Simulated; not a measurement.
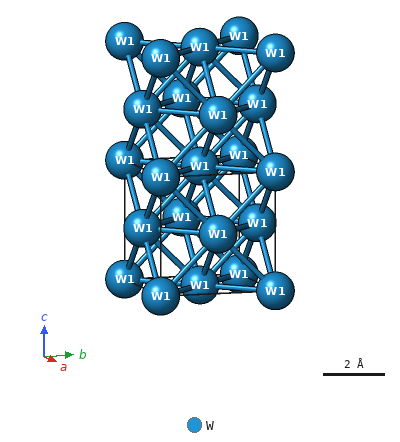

**Figure 1.** The structure as given in the input (ball-and-stick view of the cell 4 times as large as that of the calculation, set on its symmetry axes, repeated 1 × 1 × 2, seen slightly off an axis; atoms are numbered from 1 in the order of the input). Near neighbours in the crystal (not all of them lie inside the picture): W has 12 W at 2.82 Å.

# Two runs on W

System: W (Fm-3m, 1 atom in the cell).
Method of run 1: DFT PBE, scalar-relativistic, plane waves, PAW, no spin polarisation.

The structure was built on a prototype by a generator; it need not be a known phase. Text and figures count atoms from 1; the logs count them from 0 in places.

### Input file, run 1
```yaml
crystal:
  lattice:
    - [0.0, 1.9906732401, 1.9906732401]
    - [1.9906732401, 0.0, 1.9906732401]
    - [1.9906732401, 1.9906732401, 0.0]
  atoms:
    - { symbol: W, position: [0.0, 0.0, 0.0] }
basis:
  ecutwfc: 420
  ecutrho_ratio: 4
kpoints:
  mp_grid: { grid: [8, 8, 8] }
hamiltonian:
  xc: pbe
scf:
  occupations: { method: gaussian, width: 0.05 }
output:
  forces: true
  stress: true
  eigenvalues: true
```

Hardware: 4 threads of an Arm (aarch64) CPU, shared host.

### Output, shortened to warnings, some set-up lines, iterations and results (run 1)
```
Basis set: ecut = 420 eV, 331 PW (Γ), exchange–correlation on 40×40×40 points (8 copies of the dense FFT grid, shifted against one another)
Symmetry: 48 space group operations
k-points: 29 of 512
Initial density: superposition of atomic densities (neutral atoms: chi_scale 0, normalization atom), corrected by the library's trained network
[...]
SCF iter   1: F=—  HF=-10384.322404 eV  |F-HF|=—  |Δ(HF+E_count)|=         —  Δρ=2.66e-3  dr2=6.99e-4  ethr=1.77e-3  ⟨swp⟩=5.3  Hψ=1733  notcnv=0
SCF iter   2: F=—  HF=-10384.321931 eV  |F-HF|=—  |Δ(HF+E_count)|=   4.73e-4  Δρ=1.08e-3  dr2=7.35e-5  ethr=4.99e-6  ⟨swp⟩=2.2  Hψ=649  notcnv=0
SCF iter   3: F=—  HF=-10384.321949 eV  |F-HF|=—  |Δ(HF+E_count)|=   1.87e-5  Δρ=2.58e-4  dr2=2.97e-6  ethr=5.25e-7  ⟨swp⟩=2.8  Hψ=503  notcnv=0
SCF iter   4: F=-10384.321952 eV  HF=-10384.321952 eV  |F-HF|=7.35e-8  |Δ(HF+E_count)|=   2.53e-6  Δρ=2.65e-5  dr2=9.93e-8  ethr=2.12e-8  ⟨swp⟩=2.0  Hψ=395  notcnv=0
SCF iter   5: F=-10384.321952 eV  HF=-10384.321952 eV  |F-HF|=2.86e-10  |Δ(HF+E_count)|=   3.52e-8  Δρ=4.64e-6  dr2=1.47e-9  ethr=7.09e-10  ⟨swp⟩=2.0  Hψ=478  notcnv=0
SCF iter   6: F=-10384.321952 eV  HF=-10384.321952 eV  |F-HF|=1.09e-11  |Δ(HF+E_count)|=  1.55e-10  Δρ=3.76e-7  dr2=4.09e-12  ethr=1.05e-11  ⟨swp⟩=1.8  Hψ=1043  notcnv=0
SCF 1 converged in 6 iterations: F = -10384.321952 eV  dr2 = 4.09e-12
SCF converged after 6 iterations
Free energy (F): -10384.321952 eV
Harris-Foulkes:  -10384.321952 eV  (|F-HF|=1.09e-11)
Internal energy: -10384.318895 eV  (E = F + TS)
E sigma→0 (E₀):  -10384.320423 eV
Entropy (-TS):   -0.003057 eV (-3.057 meV/atom)
Fermi energy:    22.162721 eV
--- Per-component energies (eV) ---
  E_band       = -78.517448
  E_kinetic    = 451.076484
  E_local      = -596.529915  (includes V_loc(G=0)·N_el)
  E_nonlocal   = 0.861309
  E_hartree    = 215.108406
  E_xc         = -267.175711
  E_vxc        = -239.114825  (∫ρ·V_xc dr)
  E_paw        = -8562.581528  (= ΣΔE_a)
  E_vpaw       = -125.027229  (= ΣTr[D̂ρ^β])
  E_aug_tail   = -0.000068  (compensation charges beyond the density's cutoff)
  E_ewald      = -1625.077872
  E_smearing   = -0.003057  (= −TS)
  E_closure    = 0.000000  (closes the sum)
  Σ components = -10384.321952   (vs F -10384.321952, Δ=0.00e0)
--- Forces (eV/Å), atoms counted from 1 ---
  atom   1  W      0.00000000     0.00000000     0.00000000
  max |Σ_I F_I| component: 2.63e-31 eV/Å
--- Stress (GPa, compression-positive) ---
       13.345603       0.000000       0.000000
        0.000000      13.345603       0.000000
       -0.000000      -0.000000      13.345603
  P = ⅓ Tr σ = 13.3456 GPa (133.456 kbar)
```

The input of run 2 differs as follows (lines with − go, lines with + come):
```diff
-    - [0.0, 1.9906732401, 1.9906732401]
-    - [1.9906732401, 0.0, 1.9906732401]
-    - [1.9906732401, 1.9906732401, 0.0]
+    - [0.0, 2.0190628742, 2.0190628742]
+    - [2.0190628742, 0.0, 2.0190628742]
+    - [2.0190628742, 2.0190628742, 0.0]
```

Predict how the results change.

With the same functional and potentials, run 2 lies 28.5 meV per atom lower. The pressure goes from 13.35 to 0.35 GPa. The volume per atom goes from 15.78 to 16.46 Å³. The cell is scaled evenly with the atoms at fixed fractional positions, so −ΔP/Δ ln V estimates the bulk modulus midway between the two volumes: about 310 GPa. The number of SCF iterations is the same.

### Output, shortened to warnings, some set-up lines, iterations and results (run 2)
```
Basis set: ecut = 420 eV, 331 PW (Γ), exchange–correlation on 40×40×40 points (8 copies of the dense FFT grid, shifted against one another)
Symmetry: 48 space group operations
k-points: 29 of 512
Initial density: superposition of atomic densities (neutral atoms: chi_scale 0, normalization atom), corrected by the library's trained network
[...]
SCF iter   1: F=—  HF=-10384.350524 eV  |F-HF|=—  |Δ(HF+E_count)|=         —  Δρ=1.94e-3  dr2=3.38e-4  ethr=1.77e-3  ⟨swp⟩=5.0  Hψ=1704  notcnv=0
SCF iter   2: F=—  HF=-10384.350410 eV  |F-HF|=—  |Δ(HF+E_count)|=   1.14e-4  Δρ=8.62e-4  dr2=5.04e-5  ethr=2.41e-6  ⟨swp⟩=2.3  Hψ=678  notcnv=0
SCF iter   3: F=—  HF=-10384.350434 eV  |F-HF|=—  |Δ(HF+E_count)|=   2.40e-5  Δρ=1.58e-4  dr2=1.24e-6  ethr=3.60e-7  ⟨swp⟩=2.8  Hψ=504  notcnv=0
SCF iter   4: F=-10384.350435 eV  HF=-10384.350435 eV  |F-HF|=5.86e-8  |Δ(HF+E_count)|=   1.08e-6  Δρ=2.53e-5  dr2=9.06e-8  ethr=8.85e-9  ⟨swp⟩=2.4  Hψ=454  notcnv=0
SCF iter   5: F=-10384.350435 eV  HF=-10384.350435 eV  |F-HF|=9.75e-10  |Δ(HF+E_count)|=   2.58e-8  Δρ=5.61e-6  dr2=2.48e-9  ethr=6.47e-10  ⟨swp⟩=2.0  Hψ=481  notcnv=0
SCF iter   6: F=-10384.350435 eV  HF=-10384.350435 eV  |F-HF|=1.82e-12  |Δ(HF+E_count)|=  9.09e-11  Δρ=4.65e-7  dr2=1.26e-11  ethr=1.77e-11  ⟨swp⟩=1.9  Hψ=1020  notcnv=0
SCF 1 converged in 6 iterations: F = -10384.350435 eV  dr2 = 1.26e-11
SCF converged after 6 iterations
Free energy (F): -10384.350435 eV
Harris-Foulkes:  -10384.350435 eV  (|F-HF|=1.82e-12)
Internal energy: -10384.347398 eV  (E = F + TS)
E sigma→0 (E₀):  -10384.348916 eV
Entropy (-TS):   -0.003036 eV (-3.036 meV/atom)
Fermi energy:    21.120771 eV
--- Per-component energies (eV) ---
  E_band       = -93.215310
  E_kinetic    = 448.926944
  E_local      = -625.830057  (includes V_loc(G=0)·N_el)
  E_nonlocal   = 0.577135
  E_hartree    = 223.034355
  E_xc         = -266.446110
  E_vxc        = -238.142334  (∫ρ·V_xc dr)
  E_paw        = -8562.381629  (= ΣΔE_a)
  E_vpaw       = -124.815723  (= ΣTr[D̂ρ^β])
  E_aug_tail   = -0.000056  (compensation charges beyond the density's cutoff)
  E_ewald      = -1602.227981
  E_smearing   = -0.003036  (= −TS)
  E_closure    = 0.000000  (closes the sum)
  Σ components = -10384.350435   (vs F -10384.350435, Δ=0.00e0)
--- Forces (eV/Å), atoms counted from 1 ---
  atom   1  W     -0.00000000    -0.00000000    -0.00000000
  max |Σ_I F_I| component: 4.93e-32 eV/Å
--- Stress (GPa, compression-positive) ---
        0.349038       0.000000      -0.000000
        0.000000       0.349038       0.000000
       -0.000000      -0.000000       0.349038
  P = ⅓ Tr σ = 0.3490 GPa (3.490 kbar)
```

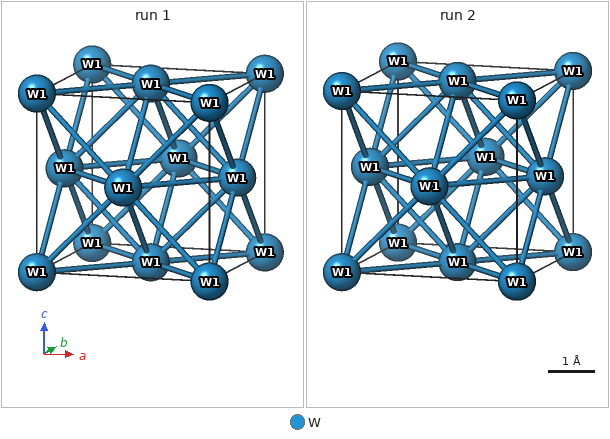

**Figure 2.** The two input geometries at one scale (ball-and-stick view of the cell 4 times as large as that of the calculation, set on its symmetry axes, seen slightly off an axis). No atom moves by more than 0.005 Å relative to the cell. Cell: a = b = c 3.981 → 4.038 Å (+1.4 %). Volume +4.3 %. Among the contacts that change: W1–W1 2.815 → 2.855 Å.

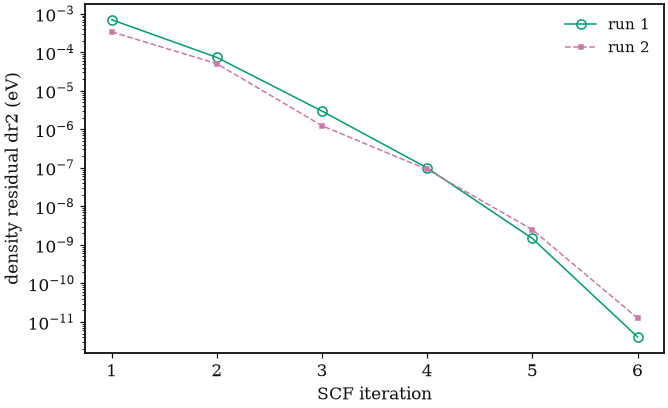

**Figure 3.** Convergence of the two runs: density residual dr2 against the SCF iteration. Run 1 takes 6 iterations in all, and run 2 takes 6.

### The two runs side by side

```csv
quantity,run 1,run 2
outcome,converged,converged
free energy per atom (eV),−10384.3220,−10384.3504
"energy per atom, smearing taken to zero (eV)",−10384.3204,−10384.3489
pressure (GPa),13.35,0.35
volume per atom (Å³),15.78,16.46
largest force (eV/Å),0.000,0.000
SCF iterations,6,6
irreducible k-points,29,29
plane waves at Γ,331,331
```

For both runs: Spin–orbit coupling is left out, which matters for W. For run 1: The cell is under a pressure of 13.3 GPa at this level, so it is not at its equilibrium volume.

Cost: two timed runs behind this (PBE single point) took 0.21 s of wall time each, on 4 threads (processor not recorded). The program was a development build.
